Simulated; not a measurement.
**4-layer 2H-WS2 (2H stacking) in a perpendicular field**

What dipole does a perpendicular field induce in the 4-layer 2H-WS2 (2H stacking), and does the gap follow? A positive field points along +c.

Method: plane-wave DFT, PBE-D3(BJ), built-in PAW (set soft_1); PAW set soft_1.

**1. Starting point**

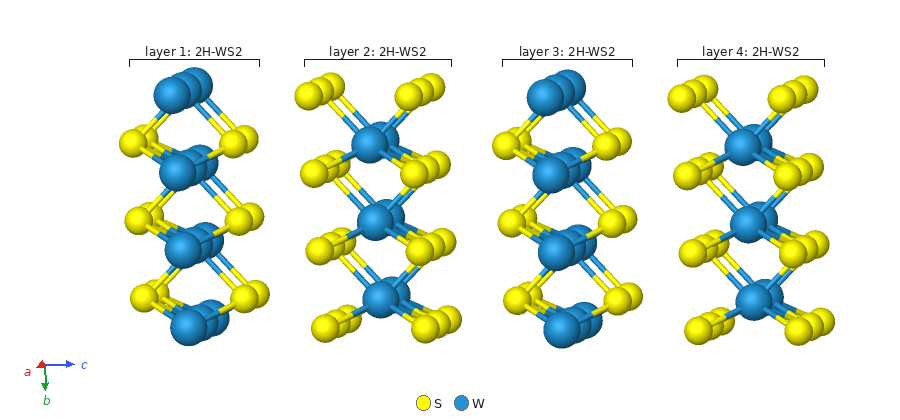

The starting structure, seen from the side, with the c axis across the page (sulfur yellow, tungsten blue). 2×3×1 cells are drawn. Bonds to atoms that aren't drawn are left out. Some periodic images of atoms are drawn too.

The cell holds 12 atoms: 8 S and 4 W. Its edges and angles: a = 3.180 Å, b = 3.180 Å, c = 76.802 Å, α = 90.0°, β = 90.0°, γ = 120.0°. Regions: layer 1: 2H-WS2, 3 atoms (2 S and 1 W); layer 2: 2H-WS2, 3 atoms (2 S and 1 W); layer 3: 2H-WS2, 3 atoms (2 S and 1 W); layer 4: 2H-WS2, 3 atoms (2 S and 1 W). Vacuum lies along c.

As a file:

```cif
data_structure
_symmetry_space_group_name_H-M 'P 1'
_symmetry_Int_Tables_number 1
_cell_length_a 3.1800
_cell_length_b 3.1800
_cell_length_c 76.8025
_cell_angle_alpha 90.000
_cell_angle_beta 90.000
_cell_angle_gamma 120.000
_cell_volume 672.61
loop_
_atom_site_label
_atom_site_type_symbol
_atom_site_fract_x
_atom_site_fract_y
_atom_site_fract_z
_atom_site_occupancy
S1 S 0.33333 0.66667 0.35090 1
W2 W 0.00000 0.00000 0.37353 1
S3 S 0.33333 0.66667 0.39615 1
S4 S 0.00000 0.00000 0.43522 1
W5 W 0.33333 0.66667 0.45784 1
S6 S 0.00000 0.00000 0.48047 1
S7 S 0.33333 0.66667 0.51953 1
W8 W 0.00000 0.00000 0.54216 1
S9 S 0.33333 0.66667 0.56478 1
S10 S 0.00000 0.00000 0.60385 1
W11 W 0.33333 0.66667 0.62647 1
S12 S 0.00000 0.00000 0.64910 1
```

**2. Relaxation**

The starting cell is a guess, so the in-plane lattice and the atoms are relaxed first, with the slab cut off from its images along the normal.

input.yaml

```yaml
crystal:
  lattice:
    - [3.18, 0.0, 0.0]
    - [-1.59, 2.753960784, 0.0]
    - [0.0, 0.0, 76.8024809334]
  atoms:
    - { symbol: S, position: [0.3333333333, 0.6666666667, 0.3509001229] }
    - { symbol: W, position: [0.0, 0.0, 0.3735271279] }
    - { symbol: S, position: [0.3333333333, 0.6666666667, 0.3961541328] }
    - { symbol: S, position: [0.0, 0.0, 0.435215371] }
    - { symbol: W, position: [0.3333333333, 0.6666666667, 0.457842376] }
    - { symbol: S, position: [0.0, 0.0, 0.4804693809] }
    - { symbol: S, position: [0.3333333333, 0.6666666667, 0.5195306191] }
    - { symbol: W, position: [0.0, 0.0, 0.542157624] }
    - { symbol: S, position: [0.3333333333, 0.6666666667, 0.564784629] }
    - { symbol: S, position: [0.0, 0.0, 0.6038458672] }
    - { symbol: W, position: [0.3333333333, 0.6666666667, 0.6264728721] }
    - { symbol: S, position: [0.0, 0.0, 0.6490998771] }
  periodic: [true, true, false]
kpoints:
  mp_grid: { grid: [12, 12, 1] }
hamiltonian:
  xc: pbe
  dispersion: d3bj
  pseudopotentials: { kind: paw, paw: { folder: soft_1 } }
scf:
  occupations: { method: fermi_dirac, width: 0.05 }
  convergence: { dr2_threshold: 1.0e-09 }
relax:
  f_tol: 0.004
  max_steps: 90
  cell: {}
output:
  write_potential: true
  write_density: true
  volumetric_format: npy
```

On the command line:

```
> dft run input.yaml --threads 4 --pin off --max-ram 8192MiB --backend cpu --events-out ev --progress --plain --runs-dir out
```

Numbers of over 12 decimals in the logs are rounded to 6 here.

The program printed:

```text
Warning: relax.cell: scf.convergence.dr2_threshold = 1e-9 eV is looser than the 1.10847002551e-10 eV advised for a relaxation that steers and ends on the stress (1e-10 eV for each atom of the cell: 12, times the square of relax.cell.stress_2d_tol = 0.05 N/m over 32.9 Å (the atoms' height at the walk's start and 5 Å past either face), 1.520e-2 GPa, over a crystal's default 0.05). What an SCF threshold leaves in a stress goes as its square root, and in the free energy as the threshold itself, and one threshold admits the most on a small cell: [figures from the program's tests cut] Set scf.convergence.dr2_threshold to 1.10847002551e-10 eV or tighter. [rest of the remark cut]
Engine: dft, x86_64-unknown-linux-gnu
Pseudopotentials: kind: paw
Pseudopotential: S, paw, valence charge 6, recommended cutoff 420 eV (normal), soft_1/S.paw
Pseudopotential: W, paw, valence charge 14, recommended cutoff 420 eV (normal), soft_1/W.paw
Functional definition: PBE
  parameter kappa = 0.804
  parameter beta = 0.066725
  exchange = pbe_x(kappa = kappa, mu = beta*pi^2/3)
  correlation = pbe_c(beta = beta)
Crystal: 12 atoms, lattice volume = 672.605 Å³
Basis set: ecut = 420 eV, 13229 PW (Γ), exchange–correlation on 48×48×1080 points (8 copies of the dense FFT grid, shifted against one another)
Bands: 64, of which v1, the nominal top of the filled ones, is band 52 counted from 1 (51 counted from 0)
Symmetry: 12 space group operations
Space group: P-3m1 (ITA 164), of the structure as read, at distance tolerance 8.8e-5 Å
k-points: 19 of 144
Non-local potential: S, projectors of the file, l = 0: 2, l = 1: 2, l = 2: 1
Non-local potential: W, projectors of the file, l = 0: 3, l = 1: 2, l = 2: 2, l = 3: 1
PAW form: soft (Blöchl's): semilocal exchange-correlation on the pseudo side does not see the compensation charge
PAW one-centre angular grid: S, 110 points (default); XC on 64 Gauss nodes
PAW one-centre angular grid: W, 590 points (default); XC on 64 Gauss nodes
Initial density: superposition of atomic densities (neutral atoms: chi_scale 0, normalization atom)
Initial wavefunctions: pseudopotential atomic-orbital guess
Functional: x = pbe(κ = 0.804, μ = 0.219515), c = pbe(β = 0.066725)
SCF iter   1: F=—  HF=-48774.334279 eV  |F-HF|=—  |Δ(HF+E_count)|=         —  Δρ=2.69e-2  dr2=6.15e0  ethr=3.10e-3  ⟨swp⟩=11.7  Hψ=8287  notcnv=0
preconditioner: auto → Resta (q_TF=auto, 1.999 Å⁻¹)  ε∞=3.3  [insulator: Δε(μ)=1.039 eV  Ē_g=8.098 eV  σ=0.050 eV  W_gap=1.00  n_scr=48 (ndim 8)  ℏωp=12.1 eV  f_vac=0.653  D(μ)=0.00/eV (n_scr^D=0)  ε∞_Penn≈3.3  vacuum switching on, ρ_ref=4.8e-3 e/Å³]
SCF iter   2: F=—  HF=-48773.095172 eV  |F-HF|=—  |Δ(HF+E_count)|=    1.24e0  Δρ=1.22e-2  dr2=2.96e0  ethr=3.10e-3  ⟨swp⟩=4.8  Hψ=3208  notcnv=0  defer=82
SCF iter   3: F=—  HF=-48772.769796 eV  |F-HF|=—  |Δ(HF+E_count)|=   3.25e-1  Δρ=8.72e-3  dr2=6.65e-1  ethr=2.84e-3  ⟨swp⟩=3.5  Hψ=1985  notcnv=0  defer=82
SCF iter   4: F=—  HF=-48772.678951 eV  |F-HF|=—  |Δ(HF+E_count)|=   9.08e-2  Δρ=3.31e-3  dr2=8.46e-2  ethr=6.40e-4  ⟨swp⟩=3.6  Hψ=2239  notcnv=0  defer=76
SCF iter   5: F=—  HF=-48772.671322 eV  |F-HF|=—  |Δ(HF+E_count)|=   7.63e-3  Δρ=5.10e-4  dr2=3.20e-3  ethr=8.14e-5  ⟨swp⟩=3.3  Hψ=2650  notcnv=0  defer=76
SCF iter   6: F=—  HF=-48772.672469 eV  |F-HF|=—  |Δ(HF+E_count)|=   1.15e-3  Δρ=3.49e-4  dr2=4.44e-3  ethr=3.08e-6  ⟨swp⟩=3.3  Hψ=2610  notcnv=0  defer=76
SCF iter   7: F=—  HF=-48772.672198 eV  |F-HF|=—  |Δ(HF+E_count)|=   2.71e-4  Δρ=1.12e-4  dr2=1.91e-4  ethr=3.08e-6  ⟨swp⟩=2.5  Hψ=1620  notcnv=0  defer=76
SCF iter   8: F=—  HF=-48772.672273 eV  |F-HF|=—  |Δ(HF+E_count)|=   7.54e-5  Δρ=1.28e-4  dr2=4.87e-4  ethr=1.83e-7  ⟨swp⟩=3.1  Hψ=2582  notcnv=0  defer=76
SCF iter   9: F=—  HF=-48772.672229 eV  |F-HF|=—  |Δ(HF+E_count)|=   4.38e-5  Δρ=3.25e-5  dr2=1.20e-5  ethr=1.83e-7  ⟨swp⟩=2.8  Hψ=1922  notcnv=0  defer=76
SCF iter  10: F=—  HF=-48772.672241 eV  |F-HF|=—  |Δ(HF+E_count)|=   1.18e-5  Δρ=1.75e-5  dr2=1.96e-5  ethr=1.16e-8  ⟨swp⟩=3.3  Hψ=2730  notcnv=0  defer=76
SCF iter  11: F=—  HF=-48772.672231 eV  |F-HF|=—  |Δ(HF+E_count)|=   1.06e-5  Δρ=8.76e-6  dr2=3.96e-6  ethr=1.16e-8  ⟨swp⟩=2.5  Hψ=1766  notcnv=0  defer=76
SCF iter  12: F=—  HF=-48772.672202 eV  |F-HF|=—  |Δ(HF+E_count)|=   2.88e-5  Δρ=3.47e-6  dr2=4.84e-7  ethr=3.81e-9  ⟨swp⟩=2.1  Hψ=1514  notcnv=0  defer=76
SCF iter  13: F=—  HF=-48772.672202 eV  |F-HF|=—  |Δ(HF+E_count)|=   2.18e-8  Δρ=1.10e-6  dr2=4.27e-8  ethr=4.65e-10  ⟨swp⟩=3.2  Hψ=2444  notcnv=0  defer=76
SCF iter  14: F=—  HF=-48772.672202 eV  |F-HF|=—  |Δ(HF+E_count)|=   1.99e-9  Δρ=6.11e-7  dr2=1.15e-8  ethr=4.11e-11  ⟨swp⟩=2.9  Hψ=2079  notcnv=0  defer=76
SCF iter  15: F=—  HF=-48772.672202 eV  |F-HF|=—  |Δ(HF+E_count)|=  8.00e-11  Δρ=4.17e-7  dr2=5.22e-9  ethr=1.10e-11  ⟨swp⟩=3.5  Hψ=2619  notcnv=0  defer=76
SCF iter  16: F=-48772.672202 eV  HF=-48772.672202 eV  |F-HF|=1.26e-9  |Δ(HF+E_count)|=  8.08e-10  Δρ=1.54e-7  dr2=6.19e-10  ethr=1.00e-12  ⟨swp⟩=10.7  Hψ=10298  notcnv=0
SCF 1 converged in 16 iterations: F = -48772.672202 eV  dr2 = 6.19e-10
  greatest PAW one-centre occupation: 0.999 electrons in one spin orbital (limit 2), on the W atom at site 10 (counted from 0), in its partial waves of l = 0
relax step   1: F+E_penalty+E_count = -48772.67220172 eV  Δ(F+E_penalty+E_count) = +0.000e0 eV  max|allowed force component| = 2.684e0 eV/Å  Δτ_max = 0.0000 Å  P = -26.206 N/m  Ω = 672.605 Å³  fix = [c, alpha, beta]  reactions: c -0.000 N/m  (16 SCF iters, accepted)
Crystal: 12 atoms, lattice volume = 662.846 Å³
Basis set: ecut = 420 eV, 12785 PW (Γ), exchange–correlation on 48×48×1080 points (8 copies of the dense FFT grid, shifted against one another)
Initial density: handed on by an earlier stage of this run
Initial wavefunctions: those handed on with the density
iter 1 solved again at ethr=1.01e-3 eV; its pass at ethr=3.10e-3 eV (dr2=1.05e0 eV) is discarded
SCF iter   1: F=—  HF=-48774.746518 eV  |F-HF|=—  |Δ(HF+E_count)|=         —  Δρ=9.72e-3  dr2=1.10e0  ethr=1.01e-3  ⟨swp⟩=2.0  Hψ=9514  notcnv=0
preconditioner: auto → Resta (q_TF=auto, 2.004 Å⁻¹)  ε∞=3.1  [insulator: Δε(μ)=1.262 eV  Ē_g=8.441 eV  σ=0.050 eV  W_gap=1.00  n_scr=48 (ndim 8)  ℏωp=12.2 eV  f_vac=0.661  D(μ)=0.00/eV (n_scr^D=0)  ε∞_Penn≈3.1  vacuum switching on, ρ_ref=5.2e-3 e/Å³]
SCF iter   2: F=—  HF=-48774.578280 eV  |F-HF|=—  |Δ(HF+E_count)|=   1.68e-1  Δρ=4.79e-3  dr2=2.43e-1  ethr=1.01e-3  ⟨swp⟩=4.6  Hψ=2495  notcnv=0  defer=5
SCF iter   3: F=—  HF=-48774.537975 eV  |F-HF|=—  |Δ(HF+E_count)|=   4.03e-2  Δρ=2.50e-3  dr2=3.32e-2  ethr=2.33e-4  ⟨swp⟩=3.9  Hψ=2453  notcnv=0  defer=58
[...]
relax step   6: F+E_penalty+E_count = -48774.70342325 eV  Δ(F+E_penalty+E_count) = -4.317e-3 eV  max|allowed force component| = 6.582e-2 eV/Å  Δτ_max = 0.1302 Å  P = +0.083 N/m  Ω = 661.957 Å³  energy of the carried Pulay correction = +8.533e-4 eV  fix = [c, alpha, beta]  reactions: c +0.000 N/m  (13 SCF iters, accepted)
[...]
relax step   7: F+E_penalty+E_count = -48774.70861638 eV  Δ(F+E_penalty+E_count) = -5.193e-3 eV  max|allowed force component| = 7.745e-3 eV/Å  Δτ_max = 0.0434 Å  P = +0.008 N/m  Ω = 662.442 Å³  energy of the carried Pulay correction = +8.141e-4 eV  fix = [c, alpha, beta]  reactions: c +0.000 N/m  (12 SCF iters, accepted)
[...]
relax step   8: F+E_penalty+E_count = -48774.70876545 eV  Δ(F+E_penalty+E_count) = -1.491e-4 eV  max|allowed force component| = 4.154e-3 eV/Å  Δτ_max = 0.0276 Å  P = +0.009 N/m  Ω = 662.286 Å³  energy of the carried Pulay correction = +8.268e-4 eV  fix = [c, alpha, beta]  reactions: c +0.000 N/m  (11 SCF iters, accepted)
[...]
relax step   9: F+E_penalty+E_count = -48774.70879766 eV  Δ(F+E_penalty+E_count) = -3.221e-5 eV  max|allowed force component| = 1.496e-3 eV/Å  Δτ_max = 0.0063 Å  P = +0.018 N/m  Ω = 662.268 Å³  energy of the carried Pulay correction = +8.282e-4 eV  fix = [c, alpha, beta]  reactions: c +0.000 N/m  (9 SCF iters, accepted)
Initial wavefunctions: pseudopotential atomic-orbital guess (no wavefunctions were taken with the density)
iter 1 solved again at ethr=7.09e-7 eV; its pass at ethr=3.10e-3 eV (dr2=7.38e-4 eV) is discarded
SCF iter   1: F=—  HF=-48774.707834 eV  |F-HF|=—  |Δ(HF+E_count)|=         —  Δρ=1.53e-5  dr2=2.73e-7  ethr=7.09e-7  ⟨swp⟩=6.5  Hψ=14576  notcnv=0
eigensolver tolerance schedule: the retry pair's looser diagonalisation over-reported the residual by 2701.46 of it (diagonalisation noise at 1.62 of the residual, at the tolerance the schedule requests for it); recorded, not acted on — ethr = c·dr2/N_el stays at c = 1.0e-1
SCF iter   2: F=—  HF=-48774.707822 eV  |F-HF|=—  |Δ(HF+E_count)|=   1.19e-5  Δρ=7.90e-6  dr2=1.04e-7  ethr=2.63e-10  ⟨swp⟩=6.1  Hψ=4858  notcnv=0
SCF iter   3: F=—  HF=-48774.707822 eV  |F-HF|=—  |Δ(HF+E_count)|=   6.64e-8  Δρ=3.54e-6  dr2=2.61e-8  ethr=1.00e-10  ⟨swp⟩=3.4  Hψ=2558  notcnv=0
SCF iter   4: F=—  HF=-48774.707822 eV  |F-HF|=—  |Δ(HF+E_count)|=   1.69e-8  Δρ=8.65e-7  dr2=6.67e-9  ethr=2.51e-11  ⟨swp⟩=3.1  Hψ=2489  notcnv=0
SCF iter   5: F=-48774.707822 eV  HF=-48774.707822 eV  |F-HF|=3.42e-10  |Δ(HF+E_count)|=  5.89e-10  Δρ=2.54e-7  dr2=6.60e-10  ethr=1.00e-12  ⟨swp⟩=16.6  Hψ=12716  notcnv=0
SCF 10 converged in 5 iterations: F = -48774.707822 eV  dr2 = 6.60e-10
relax step  10: F+E_penalty+E_count = -48774.70782173 eV  Δ(F+E_penalty+E_count) = +9.759e-4 eV  max|allowed force component| = 1.386e-3 eV/Å  Δτ_max = 0.0000 Å  P = +0.031 N/m  Ω = 662.268 Å³  fix = [c, alpha, beta]  reactions: c +0.000 N/m  stress off target by 3.11e-2 N/m on what of the cell is left free  SCF on the basis re-selected at this cell (its energy is not comparable with the rows above)  (5 SCF iters)
basis re-selected at this cell: Δ(F+E_penalty+E_count) = +9.759e-4 eV, ΔP = +0.014 N/m vs the last step (what re-selecting the basis moved, of the pressure what is left beyond the Pulay correction that the steps carried, after the strain that the cell walked since its last selection, with what the two solves' SCF thresholds leave and, on support functions, any second-order correction that the steps lacked; it is no m [...]
WARN: The output density's exchange-correlation potential varies sharply where the density is thin. Do not read a vacuum level from v_tot or v_xc, or from such a field of the output density. On a cell that repeats whose density bears no net charge and no dipole along the vacuum's axis use v_es (v_loc + v_h of the components); under efield.dipole_correction with no amplitude use v_es + v_field, which holds any externa [...]
SCF converged after 5 iterations
Free energy (F): -48774.707822 eV
Harris-Foulkes:  -48774.707822 eV  (|F-HF|=3.42e-10)
Internal energy: -48774.707820 eV  (E = F + TS)
E sigma→0 (E₀):  -48774.707821 eV
Entropy (-TS):   -0.000001 eV (-0.000 meV/atom)
Fermi energy:    -4.607911 eV
--- Per-component energies (eV) ---
  E_band       = -2490.746280
  E_kinetic    = 2539.710260
  E_local      = -1282406.362860  (includes V_loc(G=0)·N_el)
  E_nonlocal   = 175.494817
  E_hartree    = 639758.494167
  E_xc         = -1784.983789
  E_vxc        = -1591.392825  (∫ρ·V_xc dr)
  E_paw        = -39178.911763  (= ΣΔE_a)
  E_vpaw       = -725.180169  (= ΣTr[D̂ρ^β])
  E_aug_tail   = 0.000617  (compensation charges beyond the density's cutoff)
  E_ewald      = 632126.672723
  E_disp       = -4.821993  (pairwise vdW)
  E_smearing   = -0.000001  (= −TS)
  E_closure    = -0.000000  (closes the sum)
  Σ components = -48774.707822   (vs F -48774.707822, Δ=0.00e0)
--- Forces (eV/Å), atoms counted from 1 ---
  atom   1  S      0.00000000     0.00000000     0.00056706
  atom   2  W     -0.00000000    -0.00000000     0.00003230
  atom   3  S      0.00000000     0.00000000    -0.00055460
  atom   4  S     -0.00000000    -0.00000000     0.00102675
  atom   5  W      0.00000000     0.00000000     0.00002917
  atom   6  S     -0.00000000    -0.00000000    -0.00138590
  atom   7  S      0.00000000     0.00000000     0.00138590
  atom   8  W     -0.00000000    -0.00000000    -0.00002917
  atom   9  S      0.00000000     0.00000000    -0.00102675
  atom  10  S     -0.00000000    -0.00000000     0.00055460
  atom  11  W      0.00000000     0.00000000    -0.00003230
  atom  12  S     -0.00000000     0.00000000    -0.00056706
  max |Σ_I F_I| component: 4.63e-18 eV/Å
--- 2D stress c σ (N/m, compression-positive) ---
        0.031061       0.000000       0.000000
        0.000000       0.031061       0.000000
        0.000000       0.000000       0.000000
  P = ½ c Tr σ = 0.0311 N/m
--- Band table (eV; the first three rows and the last of 19) ---
  k-point 0: bands = [... 48 lower, -6.1500, -5.6594, -5.2941, -5.0835, -2.7773, -2.7773, -2.7770, -2.7770, ... 8 higher]
  k-point 1: bands = [... 48 lower, -6.1495, -5.7334, -5.4543, -5.3077, -2.8930, -2.8831, -2.8638, -2.8553, ... 8 higher]
  k-point 2: bands = [... 48 lower, -6.2550, -6.0623, -5.9561, -5.9205, -3.4631, -3.3429, -3.1607, -3.0763, ... 8 higher]
  k-point 18: bands = [... 48 lower, -5.8063, -5.7442, -5.6687, -5.6105, -3.7636, -3.7636, -3.7505, -3.7505, ... 8 higher]
  the weakly bound empty levels are not read free of the cell's end (no_gap_told)
--- Relaxed structure (9 steps of the walk, 9 accepted, 1 SCFs on fresh bases) ---
  F+E_penalty+E_count = -48774.70782173 eV   max|allowed force component| = 1.386e-3 eV/Å   (the final SCF, on the basis selected at the relaxed cell)
  cell:  # Å, volume = 662.2681 Å³
    - [3.155469, 0.0, 0]
    - [-1.577735, 2.732717, 0]
    - [0, 0, 76.8024809334]
  atoms:
    - { symbol: S, position: [0.333333, 0.666667, 0.360794] }
    - { symbol: W, position: [3.3402330655945365e-17, -5.088522196306339e-17, 0.381327] }
    - { symbol: S, position: [0.333333, 0.666667, 0.401836] }
    - { symbol: S, position: [2.3972482469267293e-17, -5.08852219630634e-17, 0.439970] }
    - { symbol: W, position: [0.333333, 0.666667, 0.460470] }
    - { symbol: S, position: [1.0800050057745199e-17, -5.08852219630634e-17, 0.480969] }
    - { symbol: S, position: [0.333333, 0.666667, 0.519031] }
    - { symbol: W, position: [1.1164994365100258e-18, -5.088522196306338e-17, 0.539530] }
    - { symbol: S, position: [0.333333, 0.666667, 0.560030] }
    - { symbol: S, position: [-8.339478407138308e-18, -5.08852219630634e-17, 0.598164] }
    - { symbol: W, position: [0.333333, 0.666667, 0.618673] }
    - { symbol: S, position: [-2.1380553378897897e-17, -5.088522196306342e-17, 0.639206] }
```

Run time: 2.4 min. Hardware: 4 threads of Intel Xeon Platinum 8488C (Sapphire Rapids), shared host; peak memory 1.8 GiB; 9.1 min of CPU time.

Step by step:

```
step  energy less that of the first step (eV)  largest force component (eV/Å)  volume (Å³)
   1                                   0.0000                          2.6842       672.61
   2                                  -1.8615                          0.6995       662.85
   3                                  -1.9758                          0.1714       660.55
   4                                  -2.0123                          0.0732       661.38
   5                                  -2.0269                          0.0881       662.06
   6                                  -2.0312                          0.0658       661.96
   7                                  -2.0364                          0.0077       662.44
   8                                  -2.0366                          0.0042       662.29
   9                                  -2.0366                          0.0015       662.27
 10*                                  -2.0356                          0.0014       662.27
```

Relaxation steps marked * repeat the geometry before them on a plane-wave basis chosen anew for their cell, so energy and pressure can jump there.

The run keeps the 12 symmetry operations that it works with, so distortions that break them were not tested.

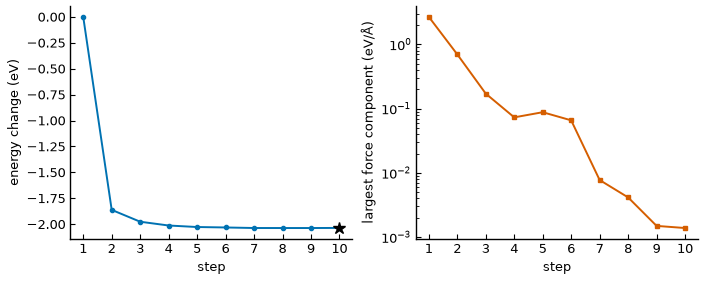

Energy and largest force along the relaxation. Stars mark steps on a basis chosen anew.

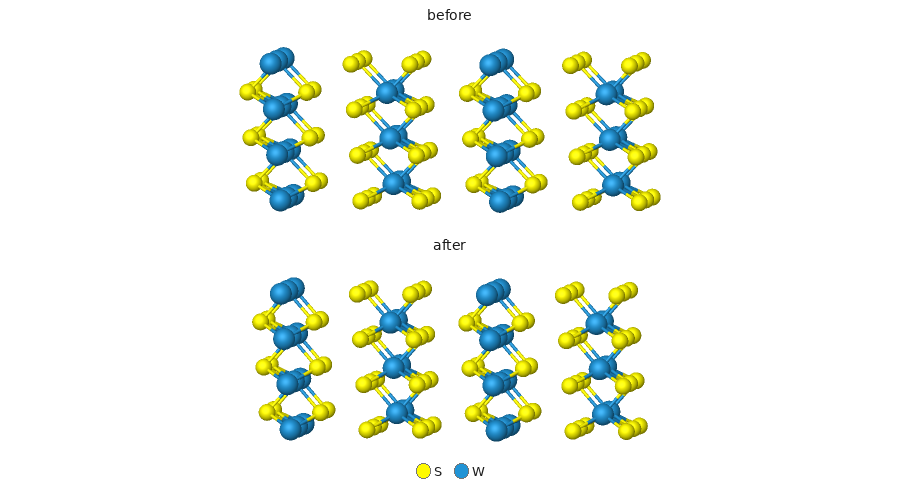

Before and after, at one scale. Bonds to atoms that aren't drawn are left out.

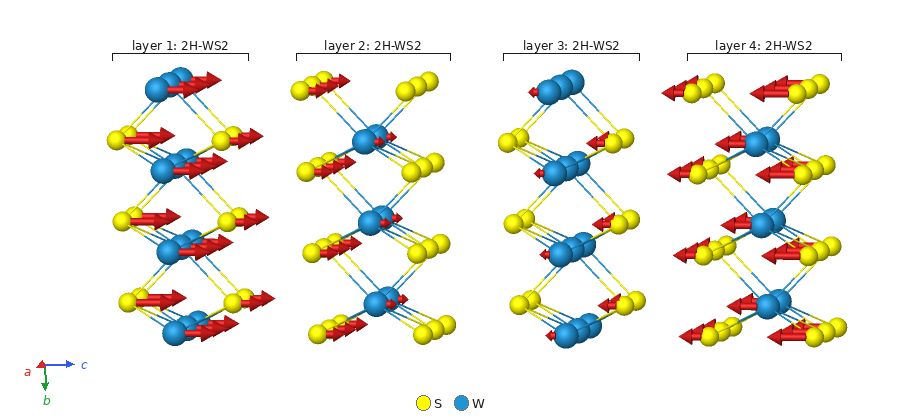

Displacements in the relaxation, exaggerated, measured against the changing cell; the longest in the cell stands for 0.76 Å. Bonds to atoms that aren't drawn are left out. 2×3×1 cells are drawn. Some periodic images of atoms are drawn too.

```
cell as run  before  after  change
      a (Å)   3.180  3.155  -0.8 %
      b (Å)   3.180  3.155  -0.8 %
```

The atoms that moved most (Å, along periodic axes as changes of fractional coordinates times the final cell, across vacuum about the mean position):

```
atom     dx     dy      dz  length
 S12  0.000  0.000  -0.760   0.760
  S1  0.000  0.000   0.760   0.760
 W11  0.000  0.000  -0.599   0.599
  W2  0.000  0.000   0.599   0.599
  S3  0.000  0.000   0.436   0.436
 S10  0.000  0.000  -0.436   0.436
  S4  0.000  0.000   0.365   0.365
  S9  0.000  0.000  -0.365   0.365
```

The lattice constant a goes from 3.180 to 3.155 Å.

[end of part 1 of 3]

[Logs are printed without paths, hosts, clocks, repeated set-up lines and the standing remarks that a program may print on its own settings, such as how far it seeks lower states.]

[Hosts, paths, dates, database ids (printed as entryN), source tags and the programs' standing remarks are cut or masked in the printed files.]

[Maps of the electrostatic potential energy from the program leave out the sawtooth potential of an applied field or a dipole correction, so their vacuum need not be flat; planar profiles and work functions include it.]
